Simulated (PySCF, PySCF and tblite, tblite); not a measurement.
**C₄H₉NO: a path driven as rotation about a bond, and NMR exchange**

How fast is rotation about a bond in C₄H₉NO (`CCN(C)C=O`), and when do the exchanging lines merge?

Computed with tblite 0.8.0 (tight binding) and PySCF 2.14.0 (DFT, with response routines of our own); each step states its level. Atoms count from 0 throughout.

## (1) The molecule as given

15 atoms, charge 0, multiplicity 1; geometry from: force field or distance geometry start.

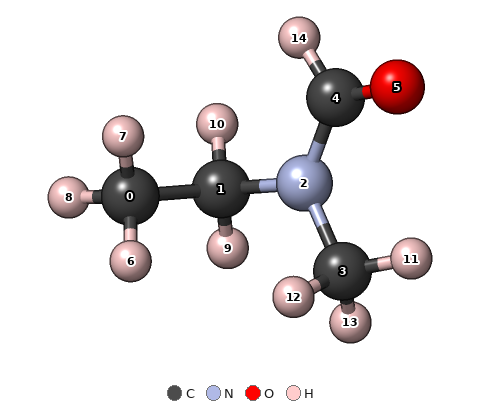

The starting geometry (carbon dark grey, nitrogen light blue, oxygen red, hydrogen pink), atoms numbered.

## (2) GFN2-xTB relaxation, start minimum

What the job is given:

```
{"job": {"xc": "GFN2-xTB", "basis": "xTB", "kind": "relax"}, "charge": 0, "multiplicity": 1}
C      1.785600     0.095800     0.168400
C      0.644800    -0.642900    -0.536200
N     -0.655600    -0.224700    -0.063900
C     -1.220800     1.016700    -0.609400
C     -1.229900    -0.787700     1.069000
O     -2.234300    -0.388100     1.640400
H      1.726500     1.176100    -0.037800
H      1.735900    -0.034300     1.258800
H      2.752100    -0.270700    -0.179400
H      0.699800    -0.508500    -1.607000
H      0.755100    -1.721300    -0.327500
H     -2.265700     1.133800    -0.292600
H     -0.641800     1.856300    -0.216300
H     -1.168500     0.980500    -1.695700
H     -0.687700    -1.672900     1.407500
```

The run is started by

```bash
> OMP_NUM_THREADS=1 python ens_run.py task.json out
```

This one command runs the whole study; its stages follow in the order run.

The log of the run:

```text
step      E/eV     max force
  0    -548.19134    1.697
  1    -548.25417    1.008
  2    -548.26433    0.619
  3    -548.27362    0.310
  4    -548.28134    0.192
  5    -548.28507    0.168
  6    -548.28795    0.129
  7    -548.28979    0.105
  8    -548.29089    0.092
  9    -548.29151    0.064
 10    -548.29203    0.051
 11    -548.29249    0.047
 12    -548.29289    0.058
 13    -548.29326    0.053
 14    -548.29368    0.059
 15    -548.29419    0.074
 16    -548.29468    0.059
 17    -548.29506    0.040
 18    -548.29536    0.044
 19    -548.29569    0.067
 20    -548.29612    0.080
 21    -548.29667    0.073
 22    -548.29730    0.059
 23    -548.29798    0.076
 24    -548.29868    0.077
 25    -548.29927    0.070
 26    -548.29965    0.041
 27    -548.29985    0.034
 28    -548.30000    0.034
 29    -548.30013    0.031
 30    -548.30024    0.028
 31    -548.30034    0.030
 32    -548.30046    0.030
 33    -548.30061    0.040
 34    -548.30080    0.045
 35    -548.30096    0.038
 36    -548.30110    0.032
 37    -548.30125    0.034
 38    -548.30143    0.040
 39    -548.30160    0.036
 40    -548.30170    0.022
 41    -548.30178    0.023
 42    -548.30188    0.030
 43    -548.30202    0.036
 44    -548.30219    0.035
 45    -548.30236    0.034
 46    -548.30254    0.037
 47    -548.30276    0.051
 48    -548.30301    0.044
 49    -548.30318    0.028
 50    -548.30325    0.019
 51    -548.30329    0.016
 52    -548.30332    0.013
 53    -548.30334    0.012
 54    -548.30335    0.006
 55    -548.30336    0.008
 56    -548.30337    0.008
 57    -548.30337    0.007
 58    -548.30338    0.006
 59    -548.30338    0.007
 60    -548.30339    0.008
 61    -548.30340    0.008
 62    -548.30341    0.006
 63    -548.30341    0.003
 64    -548.30341    0.003
 65    -548.30342    0.004
 66    -548.30342    0.003
 67    -548.30342    0.003
 68    -548.30342    0.005
 69    -548.30343    0.005
 70    -548.30343    0.004
 71    -548.30343    0.005
 72    -548.30343    0.004
 73    -548.30344    0.005
 74    -548.30344    0.005
 75    -548.30344    0.005
 76    -548.30344    0.005
 77    -548.30345    0.006
 78    -548.30345    0.007
 79    -548.30346    0.005
 80    -548.30346    0.004
 81    -548.30346    0.003
```

Relaxing gained 0.112 eV and moved the atoms by 0.12 Å on average (rms).

## (3) Relaxed scan, rotation

What the job is given:

```
{"job": {"xc": "GFN2-xTB", "basis": "xTB", "coordinate": [["t", [0, 1, 2, 3], 0.16666666666666666], ["t", [0, 1, 2, 4], 0.16666666666666666], ["t", [9, 1, 2, 3], 0.16666666666666666], ["t", [9, 1, 2, 4], 0.16666666666666666], ["t", [10, 1, 2, 3], 0.16666666666666666], ["t", [10, 1, 2, 4], 0.16666666666666666]], "kind": "drive"}, "charge": 0, "multiplicity": 1}
C      1.811217     0.131358     0.160704
C      0.652858    -0.637354    -0.474744
N     -0.634070    -0.191849     0.004714
C     -1.185582     1.015606    -0.564007
C     -1.285522    -0.817192     0.999190
O     -2.336970    -0.467673     1.480584
H      1.760420     1.187289    -0.091252
H      1.778474     0.031721     1.242941
H      2.757739    -0.263088    -0.198819
H      0.678235    -0.514595    -1.562167
H      0.756235    -1.701919    -0.247867
H     -2.155801     1.184389    -0.100217
H     -0.540171     1.873686    -0.367375
H     -1.310848     0.901822    -1.642820
H     -0.750627    -1.724214     1.339224
```

The log of the run:

```text
point  coordinate     E/eV
  0    -23.500     -548.29591
  1    -38.400     -548.27628
  2    -53.200     -548.23885
  3    -68.300     -548.19336
  4    -83.400     -548.15884
  5    -98.900     -548.16222
  6   -114.000     -548.19643
  7   -129.000     -548.24558
```

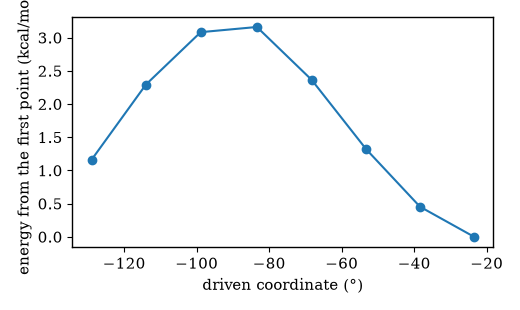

Energy along the scan.

## (4) Nudged elastic band, leg 1

Changed since step 3:

```diff
@@ -1,2 +1,2 @@
-{"job": {"xc": "GFN2-xTB", "basis": "xTB", "coordinate": [["t", [0, 1, 2, 3], 0.16666666666666666], ["t", [0, 1, 2, 4], 0.16666666666666666], ["t", [9, 1, 2, 3], 0.16666666666666666], ["t", [9, 1, 2, 4], 0.16666666666666666], ["t", [10, 1, 2, 3], 0.16666666666666666], ["t", [10, 1, 2, 4], 0.16666666666666666]], "kind": "drive"}, "charge": 0, "multiplicity": 1}
+{"job": {"xc": "GFN2-xTB", "basis": "xTB", "kind": "neb"}, "charge": 0, "multiplicity": 1}
 C      1.811217     0.131358     0.160704
```

The log of the run:

```text
image   E - E0 / eV
  0       0.0000
  1       0.0229
  2       0.0803
  3       0.1468
  4       0.1130
  5       0.0292
  6      -0.0000
```

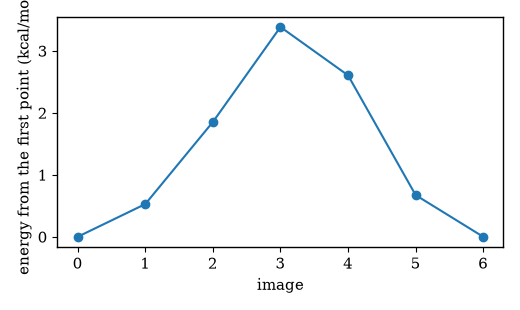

Energy along the band.

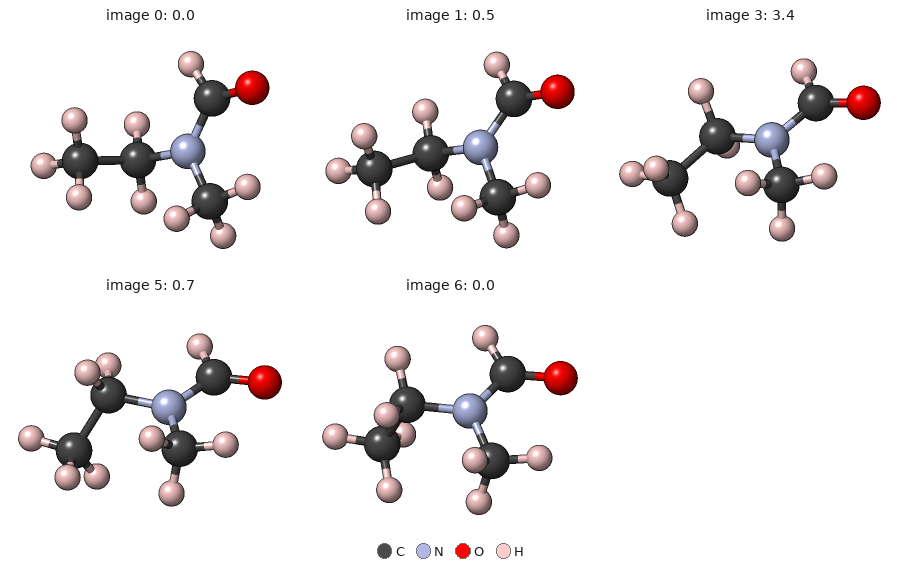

Images along the band, with energies in kcal/mol.

## (5) Saddle search, leg 1

What the job is given:

```
{"job": {"xc": "GFN2-xTB", "basis": "xTB", "kind": "saddle"}, "charge": 0, "multiplicity": 1}
C      1.769231     0.311407    -0.327973
C      0.724102    -0.750480    -0.021465
N     -0.621709    -0.228332     0.176872
C     -0.941780     1.158888    -0.069117
C     -1.615333    -1.070820     0.506148
O     -2.775208    -0.766360     0.660061
H      1.510928     0.872368    -1.221612
H      1.889236     1.001604     0.502369
H      2.720906    -0.182738    -0.507472
H      0.707509    -1.469212    -0.850692
H      1.016922    -1.295458     0.884708
H     -1.989130     1.291569     0.199382
H     -0.327309     1.812964     0.548245
H     -0.815939     1.421719    -1.121816
H     -1.252426    -2.107119     0.642362
```

The log of the run:

```text
step      E/eV     max force
  0    -548.15666   0.0561
  1    -548.15602   0.1016
  2    -548.15723   0.0307
  3    -548.15685   0.0468
  4    -548.15617   0.0372
  5    -548.15619   0.0547
  6    -548.15633   0.0000
lowest wavenumbers (cm-1): -110.5 139.6 201.2 251.7 288.3 313.7
```

Point group Cs; 1 imaginary mode, 110i cm⁻¹, carried by C1, C0, H9, H10. Steps downhill from it reached both ends.

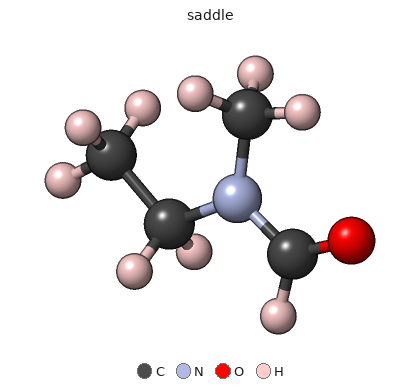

The saddle point.

## (6) DFT refinement, start: PBE0-D3(BJ)/def2-SVP

What the job is given:

```
{"job": {"xc": "PBE0", "basis": "def2-SVP", "kind": "refine"}, "charge": 0, "multiplicity": 1}
C      1.811217     0.131358     0.160704
C      0.652858    -0.637354    -0.474744
N     -0.634070    -0.191849     0.004714
C     -1.185582     1.015606    -0.564007
C     -1.285522    -0.817192     0.999190
O     -2.336970    -0.467673     1.480584
H      1.760420     1.187289    -0.091252
H      1.778474     0.031721     1.242941
H      2.757739    -0.263088    -0.198819
H      0.678235    -0.514595    -1.562167
H      0.756235    -1.701919    -0.247867
H     -2.155801     1.184389    -0.100217
H     -0.540171     1.873686    -0.367375
H     -1.310848     0.901822    -1.642820
H     -0.750627    -1.724214     1.339224
```

The log of the run:

```text
step      E/eV     max force
  0     -7817.61808   0.8558
  1     -7817.65931   0.1394
  2     -7817.66094   0.1247
  3     -7817.66137   0.0826
  4     -7817.66210   0.0395
  5     -7817.66244   0.0491
  6     -7817.66260   0.0221
  7     -7817.66264   0.0240
  8     -7817.66265   0.0232
  9     -7817.66268   0.0047
```

It took 65 s on 1 thread of Intel Xeon 6975P-C, shared host; peak memory 0.59 GiB.

The energy fell by 0.045 eV, and the atoms moved 0.14 Å (root mean square).

**DFT refinement, saddle of leg 1: PBE0-D3(BJ)/def2-SVP**

What the job is given:

```
{"job": {"xc": "PBE0", "basis": "def2-SVP", "kind": "refine"}, "charge": 0, "multiplicity": 1}
C      1.758832     0.303908    -0.378419
C      0.726108    -0.750100    -0.008963
N     -0.626649    -0.233268     0.155872
C     -0.931966     1.167293    -0.023311
C     -1.621316    -1.075375     0.483107
O     -2.779533    -0.769893     0.647319
H      1.518734     0.778217    -1.325617
H      1.837498     1.067307     0.390235
H      2.727866    -0.179198    -0.477068
H      0.712712    -1.520810    -0.789982
H      1.032448    -1.231818     0.928191
H     -2.000759     1.278822     0.155734
H     -0.385293     1.786122     0.689394
H     -0.705035     1.495324    -1.038497
H     -1.263649    -2.116533     0.592007
```

The log of the run:

```text
step      E/eV     max force
  0     -7817.44749   0.7531
  1     -7817.47715   0.1191
  2     -7817.47751   0.0312
  3     -7817.47758   0.0068
```

It took 26 s on 1 thread of Intel Xeon 6975P-C, shared host; peak memory 0.58 GiB.

Gain 0.030 eV; displacement 0.02 Å root mean square.

(Continued in part 2 of 2.)
